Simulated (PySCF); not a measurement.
**C₄H₃F₂NOSe: a tour of settings**

Which settings matter for C₄H₃F₂NOSe (`FC(F)Oc1ccn[se]1`), and how do bad ones show?

The runs use PySCF 2.14.0, with density-fitted response routines of our own; the level of theory stands in each step. All values are computed, except where a source is named. Atoms count from 0, in the outputs and in this text.

1 further run of the same task is left out (for a known fault of the program).

## (1) The starting structure

12 atoms, charge 0, multiplicity 1; geometry from: GFN2-xTB.

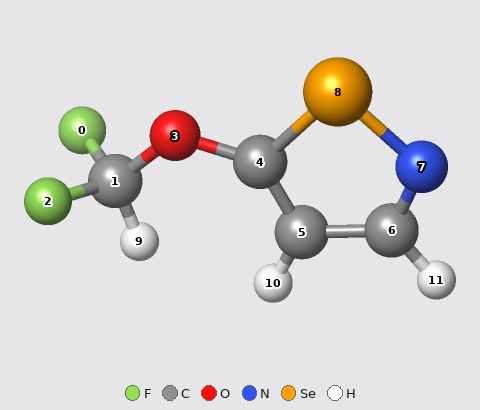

The starting geometry (fluorine green, carbon grey, oxygen red, nitrogen blue, selenium orange, hydrogen white), atoms numbered.

## (2) Shielding tensors: PBE0/pcSseg-1

What the job is given:

```
{"job": {"kind": "nmr", "xc": "PBE0", "basis": "pcSseg-1"}, "charge": 0, "multiplicity": 1}
F      3.011363    -0.051264    -0.460162
C      1.959957     0.714060    -0.105156
F      2.479591     1.837679     0.421075
O      1.228163     0.075229     0.838787
C     -0.069988    -0.276106     0.589529
C     -0.889353    -0.067479    -0.480917
C     -2.166534    -0.630956    -0.248601
N     -2.396746    -1.238069     0.875672
Se    -0.955753    -1.217255     1.926349
H      1.409560     0.984573    -1.021042
H     -0.642298     0.447830    -1.391583
H     -2.966764    -0.578927    -0.969979
```

With the program's defaults for keys left out, this is: GIAO PBE0/pcSseg-1 NMR shielding, non-relativistic, gas phase.

Run with:

```console
$ OMP_NUM_THREADS=1 python probes_run.py task.json out
```

This one command runs all jobs of the session in turn.

The log of the run:

```text
coarse grid: 56368 points
cycle   1  E = -2884.1573663536  dE =  8.500e-01  |g| = 1.121e+00  |ddm| = 3.652e+00
cycle   2  E = -2883.9601122068  dE =  1.973e-01  |g| = 1.447e+00  |ddm| = 1.463e+00
cycle   3  E = -2884.2866627273  dE = -3.266e-01  |g| = 3.403e-01  |ddm| = 1.125e+00
cycle   4  E = -2884.3074814919  dE = -2.082e-02  |g| = 1.678e-01  |ddm| = 4.003e-01
cycle   5  E = -2884.3137407361  dE = -6.259e-03  |g| = 2.517e-02  |ddm| = 1.520e-01
cycle   6  E = -2884.3138307508  dE = -9.001e-05  |g| = 9.568e-03  |ddm| = 2.390e-02
cycle   7  E = -2884.3138500002  dE = -1.925e-05  |g| = 3.693e-03  |ddm| = 1.006e-02
cycle   8  E = -2884.3138526677  dE = -2.667e-06  |g| = 7.537e-04  |ddm| = 3.543e-03
final grid: 119432 points
cycle   9  E = -2884.3139207885  dE =  1.925e-07  |g| = 1.217e-03  |ddm| = 2.349e-03
cycle  10  E = -2884.3139199702  dE =  8.183e-07  |g| = 2.204e-03  |ddm| = 3.209e-03
cycle  11  E = -2884.3139211422  dE = -1.172e-06  |g| = 2.773e-04  |ddm| = 2.080e-03
cycle  12  E = -2884.3139211587  dE = -1.642e-08  |g| = 5.100e-05  |ddm| = 2.101e-04
cycle  13  E = -2884.3139211592  dE = -5.584e-10  |g| = 9.477e-06  |ddm| = 4.783e-05
converged SCF energy = -2884.3139211592

GIAO shielding tensors (ppm)
atom      isotropic    diamagn.    paramagn.     s11        s22        s33       span
  0 F      265.239     469.311    -204.072    171.798    281.476    342.443    170.646
  1 C       63.430     243.039    -179.609     48.611     69.682     71.996     23.385
  2 F      267.476     468.716    -201.239    174.330    286.908    341.191    166.861
  3 O      159.087     398.741    -239.654     73.383    145.728    258.150    184.768
  4 C      -13.052     251.529    -264.581   -100.841     -0.052     61.738    162.580
  5 C       83.930     257.272    -173.342     21.182     70.990    159.618    138.436
  6 C       24.347     248.484    -224.138    -57.798     18.120    112.718    170.515
  7 N      -78.915     328.880    -407.794   -302.850   -120.319    186.425    489.275
  8 Se     825.639    2996.383   -2170.744    259.304   1033.126   1184.486    925.183
  9 H       24.644      29.555      -4.910     20.659     25.137     28.137      7.477
 10 H       25.218      32.615      -7.396     21.695     24.729     29.232      7.537
 11 H       23.282      27.469      -4.187     19.850     23.696     26.300      6.450
```

Wall time 38 s (1 thread of Arm Neoverse V1, shared host); peak memory 0.91 GiB.

Shifts follow as δ = σ(reference) − σ, with reference shieldings (ppm) from runs at the same level and on the same kind of geometry: 1H TMS 31.72, 13C TMS 186.9, 19F CFCl3 170.9, 15N NH3 267.7, 17O H2O 336.1, 77Se Me2Se 1758. The references are single molecules in the gas phase, so shifts against H2O, NH3, PH3, H3PO4 or CFCl3 are not on the usual liquid scales and can be off by tens of ppm. Atoms listed in one row are averaged.

```csv
atoms,environment,σ (ppm),δ (ppm)
C4,aromatic carbon bearing oxygen,-13.1,200.0
C6,aromatic CH next to a ring nitrogen,24.3,162.6
C1,sp3 CH bonded to 2 F and O,63.4,123.5
C5,aromatic CH,83.9,103.0
H11,hydrogen on an aromatic CH next to a ring nitrogen,23.28,8.44
H9,hydrogen on an sp3 CH bonded to 2 F and O,24.64,7.07
H10,hydrogen on an aromatic CH,25.22,6.50
"F0, F2",fluorine of a CF2 group,266.4,-95.4
O3,ether oxygen,159.1,177.0
N7,pyridine-type nitrogen of an azole,-78.9,346.6
Se8,"selenium bonded to C, N, in a 5-membered ring",826,933
```

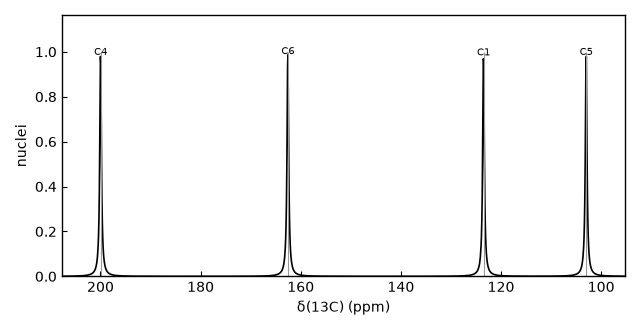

13C lines at the computed shifts, without couplings. Lines are broadened to a width of 0.39 ppm (Lorentzian).

Charges from the same density, by scheme (e):

```csv
atoms,Mulliken,IAO,Hirshfeld,ESP fit
"F0, F2",-0.27,-0.29,-0.11,-0.21
C1,0.69,0.62,0.21,0.49
O3,-0.45,-0.31,-0.11,-0.16
C4,0.05,0.02,0.04,-0.05
C5,-0.19,-0.29,-0.11,-0.22
C6,0.20,-0.01,0.00,0.11
N7,-0.53,-0.47,-0.22,-0.41
Se8,0.45,0.54,0.22,0.29
```

Hirshfeld charges:

```csv
atom,value (e)
F0,-0.11
C1,0.21
F2,-0.10
O3,-0.11
C4,0.04
C5,-0.11
C6,0.00
N7,-0.22
Se8,0.22
H9,0.06
H10,0.06
H11,0.06
```

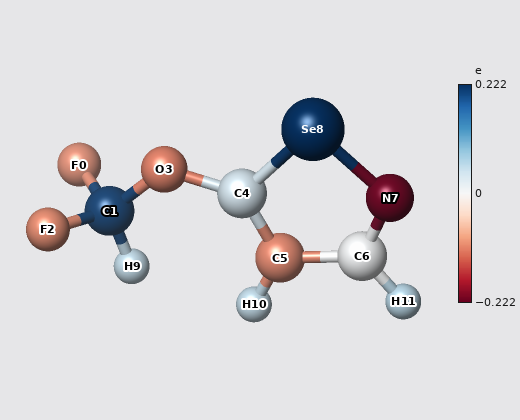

Hirshfeld charges, as colours on the atoms.

Mayer bond orders: F0–C1 1.01, C1–F2 1.01, C1–O3 1.00, O3–C4 0.97, C4–C5 1.49, C5–C6 1.22, C6–N7 1.61, N7–Se8 1.15, Se8–C4 1.18.

Ring of atoms C4, C5, C6, N7, Se8: NICS(0) -11.5, NICS(1) -9.6, NICS(1)zz -21.3 ppm (means of both faces).

Orbitals, density, ELF and potential are computed afterwards from the orbital file.

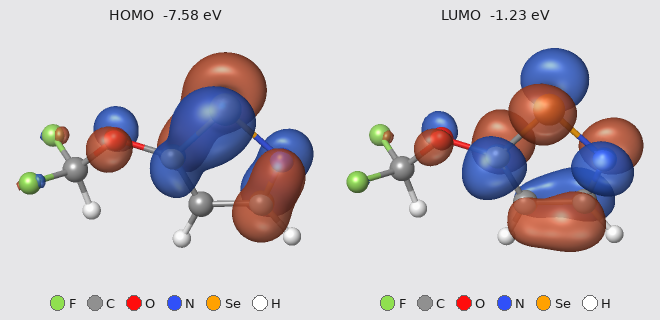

PBE0/pcSseg-1 orbitals near the gap, drawn at the value that encloses 70 % of each; the two colours are the two signs.

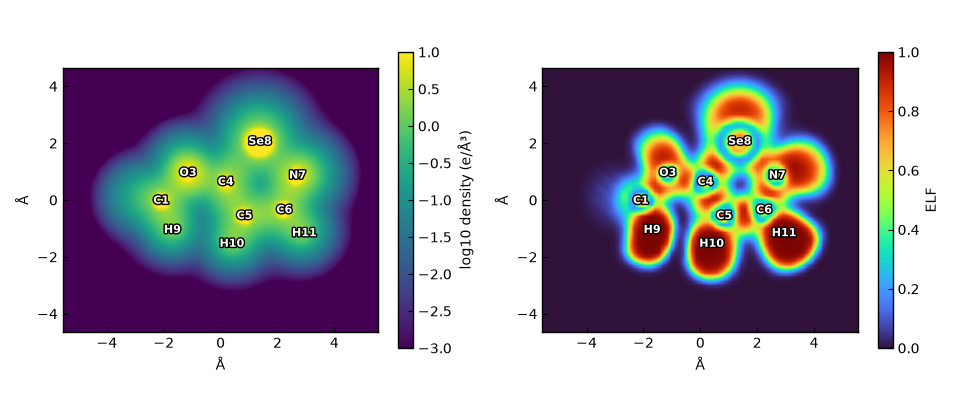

Density (left) and ELF (right) in a plane through or near 10 of the atoms.

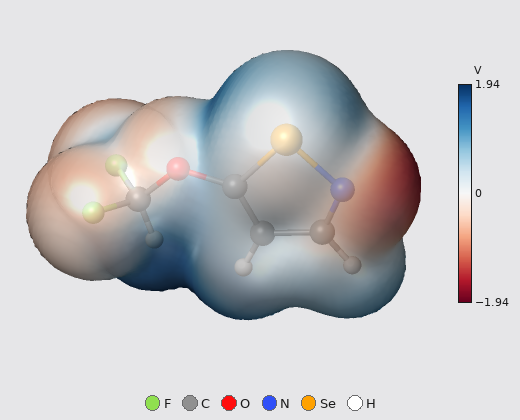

Electrostatic potential on the surface of density 0.002 e/bohr³; red is low, blue high. It runs from -1.47 V near N7 to 1.94 V near H9.

## (3) Excited states and response: PBE0/def2-SVPD

Same as in step 2 but for these lines:

```diff
@@ -1,2 +1,2 @@
-{"job": {"kind": "nmr", "xc": "PBE0", "basis": "pcSseg-1"}, "charge": 0, "multiplicity": 1}
+{"job": {"kind": "uv", "xc": "PBE0", "basis": "def2-SVPD", "nstates": 6, "ntriplets": 2}, "charge": 0, "multiplicity": 1}
 F      3.011363    -0.051264    -0.460162
```

Level: TDDFT PBE0/def2-SVPD, vertical, gas phase, core orbitals frozen in the response.

The log of the run:

```text
coarse grid: 56368 points
cycle   1  E = -2883.8578535061  dE =  8.959e-01  |g| = 8.488e-01  |ddm| = 6.434e+00
cycle   2  E = -2883.6714984309  dE =  1.864e-01  |g| = 1.297e+00  |ddm| = 2.948e+00
cycle   3  E = -2883.9795498079  dE = -3.081e-01  |g| = 2.476e-01  |ddm| = 2.419e+00
cycle   4  E = -2883.9930350376  dE = -1.349e-02  |g| = 7.859e-02  |ddm| = 5.980e-01
cycle   5  E = -2883.9944329956  dE = -1.398e-03  |g| = 1.598e-02  |ddm| = 1.727e-01
cycle   6  E = -2883.9944768147  dE = -4.382e-05  |g| = 7.069e-03  |ddm| = 3.204e-02
cycle   7  E = -2883.9944872477  dE = -1.043e-05  |g| = 2.009e-03  |ddm| = 1.280e-02
cycle   8  E = -2883.9944881623  dE = -9.146e-07  |g| = 4.849e-04  |ddm| = 3.963e-03
final grid: 119432 points
cycle   9  E = -2883.9945587005  dE =  7.230e-08  |g| = 8.254e-04  |ddm| = 1.125e-02
cycle  10  E = -2883.9945582597  dE =  4.408e-07  |g| = 1.544e-03  |ddm| = 4.158e-03
cycle  11  E = -2883.9945588762  dE = -6.165e-07  |g| = 1.741e-04  |ddm| = 2.871e-03
cycle  12  E = -2883.9945588827  dE = -6.455e-09  |g| = 4.116e-05  |ddm| = 3.712e-04
cycle  13  E = -2883.9945588830  dE = -3.706e-10  |g| = 6.932e-06  |ddm| = 8.994e-05
converged SCF energy = -2883.9945588830

Static polarisability (au): isotropic 81.885, principal 56.539 91.279 97.838

Singlet excitations
state   eV       nm        f      main configurations
  1   5.0229    246.8   0.00015   H->L+1 0.95
  2   5.3350    232.4   0.00157   H-2->L 0.94
  3   5.4124    229.1   0.10595   H->L 0.69, H-1->L 0.13, H-2->L+1 0.11
  4   5.4357    228.1   0.00140   H-1->L+1 0.92
  5   5.6103    221.0   0.07411   H-1->L 0.73, H->L 0.18
  6   6.0644    204.4   0.05609   H-2->L+1 0.85

Triplet excitations (Tamm-Dancoff, eV): 3.7399 4.2821
```

Wall time 57 s (1 thread of Arm Neoverse V1, shared host); peak memory 1 GiB.

The orbitals next to the gap, with their largest atomic shares:

```csv
orbital,eV,atoms
HOMO−3,-10.37,"Se8 44 %, C4 14 %, O3 11 %"
HOMO−2,-8.38,"N7 62 %, C6 11 %, Se8 11 %"
HOMO−1,-7.82,"C5 30 %, N7 17 %, Se8 17 %"
HOMO,-7.57,"Se8 40 %, N7 16 %, C6 15 %"
LUMO,-1.34,"C4 23 %, Se8 22 %, N7 19 %"
LUMO+1,-0.91,"Se8 64 %, N7 13 %, C4 11 %"
LUMO+2,0.40,"Se8 20 %, H10 15 %, C5 14 %"
```

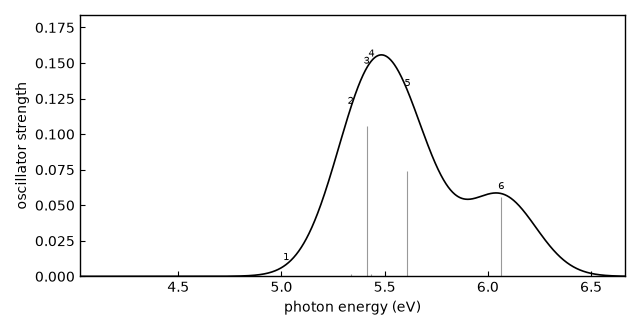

Absorption spectrum from the 6 singlet states computed; above the last one it falls off for lack of states. Lines are broadened to a width of 0.40 eV (Gaussian).

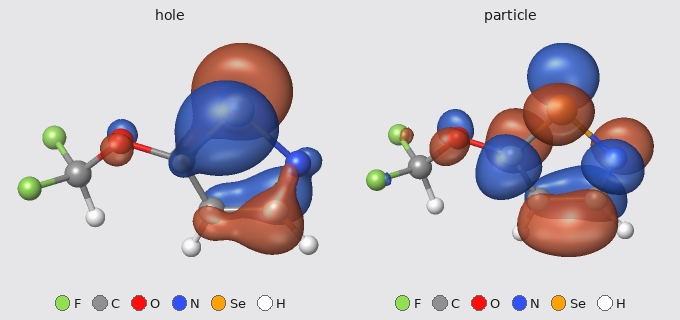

Leading natural transition orbitals of singlet state 3: the electron leaves the hole (left) for the particle orbital (right).

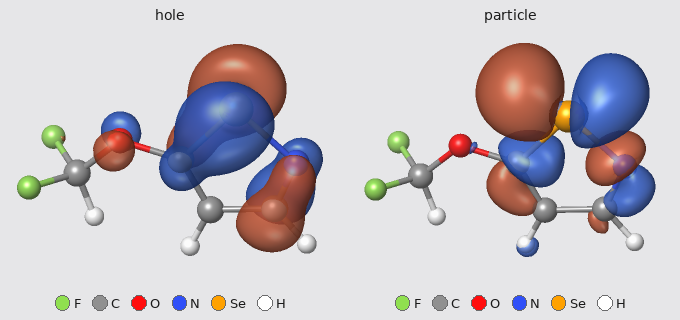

Leading natural transition orbitals of singlet state 1: the electron leaves the hole (left) for the particle orbital (right).

Further results of this job:

```csv
property,computed
dipole moment (D),1.93
polarisability (Å³),12.13
HOMO–LUMO gap (eV),6.23
−ε(HOMO) (eV),7.57
```

(Part 1 of 2 ends here.)
